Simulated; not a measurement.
# Layer-resolved density of states of Te/Au(110)

The density of states of Te/Au(110), projected onto the atoms of each layer (PBE, 4 × 5 k-points in the plane). Symbols along the top name the layers, the dashed line is the Fermi level. The brightest or darkest 1 % of values share one colour.

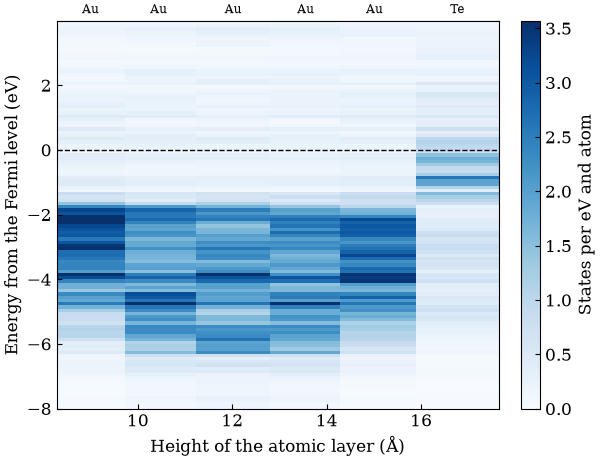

Within 1 eV of the Fermi level the Te layer at 16.8 Å (one atom a cell, where full layers have four) has the most states, 1.06 per eV and atom, and the Au layer at 13.6 Å the fewest, 0.23. There is one Te atom to 47.1 Å² of surface. Te sits on the upper face alone. The lower face is bare. Spin–orbit coupling is left out.

Unless a measurement is named, the values are calculated.

Measured cost: 10 min on 4 threads of Arm Neoverse V1, shared host (relaxation of atoms and DOS, PBE, TeAu20, 21 atoms, k-mesh 4×5×1, cutoff 420 eV).
